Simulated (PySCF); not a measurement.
Geometry relaxation of C₂H₁₂In₂N₂

C₂H₁₂In₂N₂, computed with PBE0-D3(BJ)/def2-SVP geometry optimisation, gas phase (PySCF 2.14.0).

It belongs to a series of runs on one base structure; here: bridge NHMe.

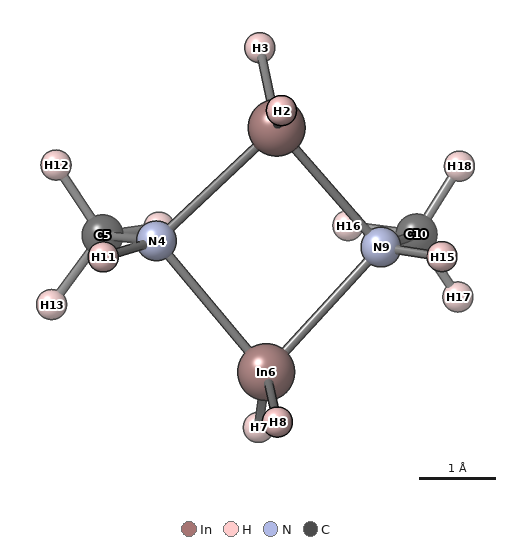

Figure 1. The starting structure (ball-and-stick view, seen at a tilt; atoms are numbered from 1 in the order of the input). Sticks mark near contacts.

## The input
```
{"job": {"xc": "PBE0", "basis": "def2-SVP", "d3": "d3bj", "grid": 1, "maxiter": 30, "shake": 0.03, "kind": "geom"}, "charge": 0, "multiplicity": 1}
In     1.107150     1.016990     1.006690
H      0.790250     1.899610     2.458220
H      2.360850     1.074290    -0.016330
N     -0.635930     1.379560    -0.319650
C     -0.398470     1.332470    -1.763340
In    -1.708580    -0.508660     0.343800
H     -1.917600    -1.494470    -1.014830
H     -2.729080    -0.181660     1.608740
N      0.303560    -0.981480     1.246230
C      1.050300    -1.945400     0.382890
H     -1.306460     2.204010    -0.090080
H      0.217170     2.237630    -1.998370
H     -1.371210     1.333310    -2.395710
H      0.165270     0.469910    -1.907300
H      0.280540    -1.382920     2.145020
H      1.063630    -1.518090    -0.651660
H      0.599100    -2.899910     0.339460
H      2.073190    -2.018260     0.703930
```

The first line tells a small driver script what to run in PySCF; the rest is the geometry in Å.

Launched with:
```bash
OMP_NUM_THREADS=1 python <driver script> task.json out
```

## Output
```
step   0  E = -572.82172963  max force = 0.055552
step   1  E = -572.84319993  max force = 0.013678
step   2  E = -572.84492172  max force = 0.007441
step   3  E = -572.84616029  max force = 0.004906
step   4  E = -572.84640417  max force = 0.003525
step   5  E = -572.84656329  max force = 0.000891
step   6  E = -572.84661138  max force = 0.001220
step   7  E = -572.84669876  max force = 0.001734
step   8  E = -572.84676351  max force = 0.001443
step   9  E = -572.84681966  max force = 0.000697
step  10  E = -572.84686671  max force = 0.001104
step  11  E = -572.84692333  max force = 0.001655
step  12  E = -572.84697695  max force = 0.001690
step  13  E = -572.84701044  max force = 0.000976
step  14  E = -572.84702451  max force = 0.000534
step  15  E = -572.84702951  max force = 0.000481
step  16  E = -572.84703111  max force = 0.000375
optimisation converged
```

## Trajectory as extended XYZ (Å, eV, eV/Å), 6 of the 17 frames kept, from step=0 to step=16
```
18
Properties=species:S:1:pos:R:3:forces:R:3 step=0 energy=-15587.27321
In    1.1072    1.0170    1.0067   -1.0730   0.8918   1.1812
H     0.7903    1.8996    2.4582    0.0526  -0.0144   0.0688
H     2.3609    1.0743   -0.0163    1.3220  -0.1037  -0.9425
N    -0.6359    1.3796   -0.3196   -2.6670   1.0226   0.5859
C    -0.3985    1.3325   -1.7633   -1.7368   2.8566   0.4258
In   -1.7086   -0.5087    0.3438    0.6858   0.2695  -0.0550
H    -1.9176   -1.4945   -1.0148   -0.0094  -0.2567  -0.3962
H    -2.7291   -0.1817    1.6087   -0.6299   0.2263   0.6953
N     0.3036   -0.9815    1.2462    0.2514  -0.6439  -2.2594
C     1.0503   -1.9454    0.3829   -0.4296   2.6085  -0.5014
H    -1.3065    2.2040   -0.0901    1.7011  -1.6775  -0.3581
H     0.2172    2.2376   -1.9984   -0.2817  -0.5611  -0.5861
H    -1.3712    1.3333   -2.3957    1.4633  -0.1145   0.7880
H     0.1653    0.4699   -1.9073    1.2134  -1.8779  -1.0393
H     0.2805   -1.3829    2.1450   -0.2051  -0.3363   1.7391
H     1.0636   -1.5181   -0.6517    0.0755  -0.4427   0.4446
H     0.5991   -2.8999    0.3395   -0.7008  -1.5474  -0.0252
H     2.0732   -2.0183    0.7039    0.9683  -0.2990   0.2346
18
Properties=species:S:1:pos:R:3:forces:R:3 step=3 energy=-15587.93800
In    1.0772    1.0944    0.9929   -0.1047   0.0312   0.0357
H     0.7757    1.9463    2.4647    0.0054  -0.0180   0.0211
H     2.4592    1.0879   -0.0332    0.0856  -0.0277  -0.0384
N    -0.7095    1.3457   -0.3307   -0.1479   0.0558   0.0465
C    -0.4366    1.4338   -1.7587    0.0917  -0.0774  -0.2264
In   -1.6977   -0.5354    0.3405    0.0372  -0.0669   0.0439
H    -1.9268   -1.5617   -1.0298   -0.0016   0.0001  -0.0309
H    -2.7701   -0.1628    1.6374   -0.0353   0.0199   0.0439
N     0.3259   -1.0042    1.1852   -0.0576   0.0852  -0.0345
C     1.0715   -1.9948    0.4179    0.1039  -0.2523   0.0378
H    -1.2747    2.1514   -0.0582    0.0630  -0.0344   0.0800
H     0.1369    2.3399   -2.0238   -0.0133  -0.0057  -0.0167
H    -1.3554    1.4218   -2.3736    0.0159   0.0362   0.0374
H     0.1659    0.5681   -2.0840   -0.0223   0.0708   0.0377
H     0.2652   -1.3035    2.1590    0.0007   0.0433  -0.0186
H     1.1272   -1.6927   -0.6391    0.0146   0.0152   0.0004
H     0.5994   -2.9956    0.4373   -0.0125   0.0736  -0.0026
H     2.1106   -2.1218    0.7742   -0.0228   0.0510  -0.0163
18
Properties=species:S:1:pos:R:3:forces:R:3 step=6 energy=-15587.95027
In    1.0718    1.0933    0.9432    0.0303  -0.0349  -0.0276
H     0.7794    1.9133    2.4364    0.0036   0.0137  -0.0059
H     2.4747    1.0587   -0.0692   -0.0197   0.0114   0.0049
N    -0.7314    1.3468   -0.3575    0.0628   0.0142   0.0047
C    -0.4733    1.4884   -1.7899   -0.0416   0.0213   0.0531
In   -1.6871   -0.5596    0.3172   -0.0091  -0.0090  -0.0313
H    -1.9240   -1.5781   -1.0602    0.0049   0.0107  -0.0008
H    -2.7564   -0.1764    1.6215    0.0078  -0.0093  -0.0044
N     0.3330   -1.0062    1.1637    0.0010  -0.0052   0.0051
C     1.1046   -2.0433    0.4810   -0.0127   0.0368   0.0088
H    -1.2736    2.1476   -0.0327   -0.0290  -0.0066  -0.0064
H     0.0916    2.4066   -2.0284    0.0040   0.0005   0.0007
H    -1.4021    1.5025   -2.3865   -0.0025  -0.0063  -0.0094
H     0.1285    0.6395   -2.1475    0.0046  -0.0175  -0.0118
H     0.2546   -1.2451    2.1524   -0.0100   0.0089   0.0102
H     1.1992   -1.7978   -0.5881   -0.0018  -0.0023   0.0011
H     0.6247   -3.0354    0.5422    0.0026  -0.0156   0.0028
H     2.1294   -2.1380    0.8803    0.0047  -0.0109   0.0061
18
Properties=species:S:1:pos:R:3:forces:R:3 step=10 energy=-15587.95722
In    1.1085    1.0825    0.8498   -0.0130   0.0291   0.0315
H     0.8636    1.9546    2.3247    0.0135  -0.0034   0.0021
H     2.4830    1.0351   -0.1941   -0.0028  -0.0234  -0.0220
N    -0.7384    1.3450   -0.3780   -0.0567  -0.0155  -0.0047
C    -0.5671    1.5629   -1.8115    0.0248  -0.0066  -0.0420
In   -1.6420   -0.6097    0.2291    0.0225   0.0253   0.0111
H    -1.7966   -1.5833   -1.1888    0.0086  -0.0155   0.0021
H    -2.7502   -0.2932    1.5181   -0.0248  -0.0137  -0.0107
N     0.3493   -0.9970    1.1701   -0.0020   0.0283   0.0151
C     1.1471   -2.0927    0.6274    0.0090  -0.0374  -0.0070
H    -1.2998    2.1046    0.0084    0.0221   0.0036   0.0164
H    -0.0297    2.5012   -2.0364   -0.0040  -0.0003   0.0002
H    -1.5288    1.5902   -2.3541    0.0019   0.0061   0.0077
H     0.0226    0.7420   -2.2491   -0.0004   0.0097   0.0099
H     0.2149   -1.1444    2.1710    0.0030  -0.0112  -0.0022
H     1.3069   -1.9426   -0.4514    0.0020   0.0025  -0.0001
H     0.6556   -3.0748    0.7468   -0.0024   0.0116  -0.0018
H     2.1449   -2.1634    1.0957   -0.0011   0.0109  -0.0056
18
Properties=species:S:1:pos:R:3:forces:R:3 step=13 energy=-15587.96113
In    1.1284    1.0905    0.7765   -0.0316  -0.0080  -0.0335
H     0.9804    2.0338    2.2183    0.0112  -0.0065   0.0078
H     2.4265    0.9586   -0.3560    0.0067   0.0002   0.0032
N    -0.7695    1.3279   -0.3849   -0.0430   0.0371  -0.0151
C    -0.6440    1.6114   -1.8133    0.0075  -0.0127   0.0066
In   -1.5992   -0.6708    0.1663    0.0439  -0.0143   0.0099
H    -1.5982   -1.6465   -1.2606   -0.0011   0.0003  -0.0017
H    -2.8110   -0.4669    1.3830   -0.0063   0.0131  -0.0051
N     0.3672   -0.9675    1.1963   -0.0502   0.0299   0.0131
C     1.1816   -2.0902    0.7410    0.0290  -0.0389  -0.0028
H    -1.3367    2.0587    0.0466    0.0146  -0.0084   0.0116
H    -0.1345    2.5711   -2.0103   -0.0029   0.0023  -0.0041
H    -1.6217    1.6408   -2.3261    0.0026   0.0049   0.0023
H    -0.0494    0.8237   -2.3006    0.0073  -0.0006   0.0002
H     0.1991   -1.0590    2.1986    0.0147  -0.0226   0.0090
H     1.3682   -2.0030   -0.3404    0.0034   0.0037   0.0020
H     0.6895   -3.0654    0.9054   -0.0047   0.0091   0.0001
H     2.1671   -2.1304    1.2381   -0.0011   0.0115  -0.0035
18
Properties=species:S:1:pos:R:3:forces:R:3 step=16 energy=-15587.96169
In    1.1237    1.0872    0.7578    0.0014   0.0043  -0.0001
H     1.0083    2.0305    2.2031    0.0023   0.0001  -0.0002
H     2.4110    0.9435   -0.3865   -0.0014   0.0003   0.0001
N    -0.7837    1.3267   -0.3849    0.0138  -0.0040   0.0089
C    -0.6630    1.6233   -1.8105   -0.0024   0.0042   0.0009
In   -1.5902   -0.6853    0.1589   -0.0046  -0.0090  -0.0070
H    -1.5682   -1.6574   -1.2706    0.0001   0.0012   0.0006
H    -2.8214   -0.4856    1.3572    0.0021   0.0048   0.0000
N     0.3681   -0.9686    1.2000    0.0025  -0.0193   0.0078
C     1.1954   -2.0890    0.7563   -0.0053   0.0191  -0.0041
H    -1.3486    2.0506    0.0601   -0.0064   0.0014  -0.0034
H    -0.1618    2.5888   -2.0010   -0.0006   0.0004   0.0013
H    -1.6418    1.6507   -2.3211   -0.0013  -0.0030  -0.0012
H    -0.0622    0.8447   -2.3050   -0.0012   0.0003  -0.0005
H     0.2026   -1.0567    2.2033   -0.0010   0.0080  -0.0029
H     1.3854   -2.0085   -0.3250   -0.0015  -0.0013  -0.0013
H     0.7108   -3.0661    0.9285    0.0023  -0.0039   0.0003
H     2.1793   -2.1120    1.2572    0.0011  -0.0036   0.0007
```

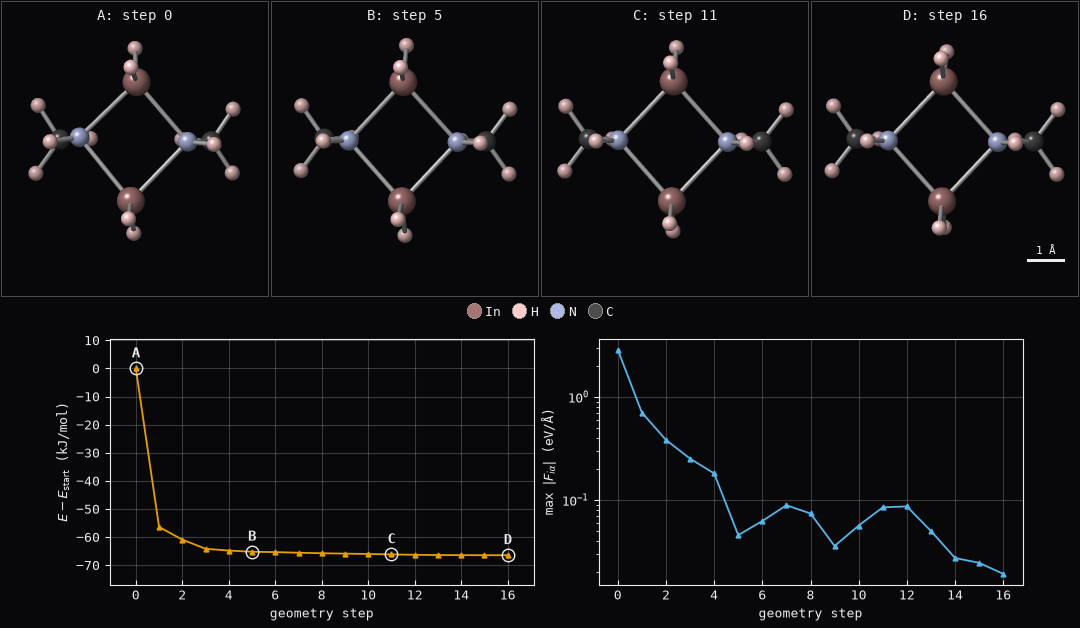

Figure 2. Frames of the relaxation (ball-and-stick view, seen on its broad side) above the curves, on which the letters mark them (steps are counted from 0).

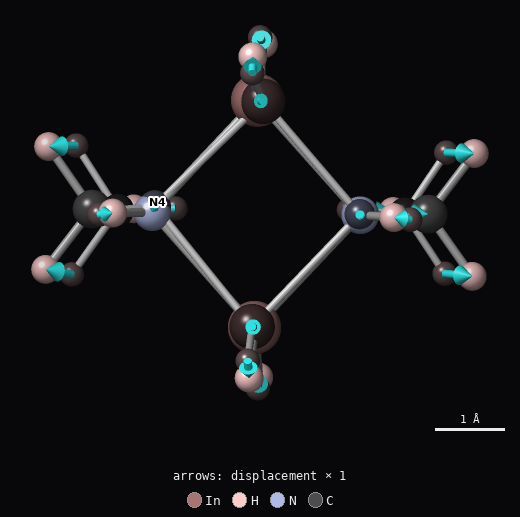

Figure 3. Start (faint) and end (solid) with the displacements as teal arrows, at true length (ball-and-stick view, seen on its broad side). The two geometries are laid on each other by the best rigid fit. The atom that moves furthest after the best rigid fit is H16 (0.64 Å). Largest moves by element: H 0.64 Å, C 0.42 Å, In 0.25 Å, N 0.10 Å. Distances before and after: In1–H3 1.619 → 1.728 Å, In6–H8 1.658 → 1.730 Å, In1–N9 2.167 → 2.234 Å, N4–H11 1.087 → 1.020 Å. Among the angles that change: In1–N4–H11 118.8° → 109.0°, C5–N4–In6 109.8° → 116.7°, N4–C5–H12 105.7° → 112.5°. After 16 geometry steps the energy has fallen by 66.4 kJ/mol. Largest force component: 2.9 eV/Å at the start, 0.019 eV/Å at the end. (Atoms are counted from 1 in the order of the input.)

## Key numbers

```tsv
quantity	value
outcome	converged
total energy	−572.847031 hartree
dipole moment	0.02 D
point group	C2v
hardware	1 CPU thread, shared host
wall time	4.4 min
peak memory	0.72 GiB
```

Hardware: one thread of Intel Xeon 6975P-C. The machine was shared with other jobs.
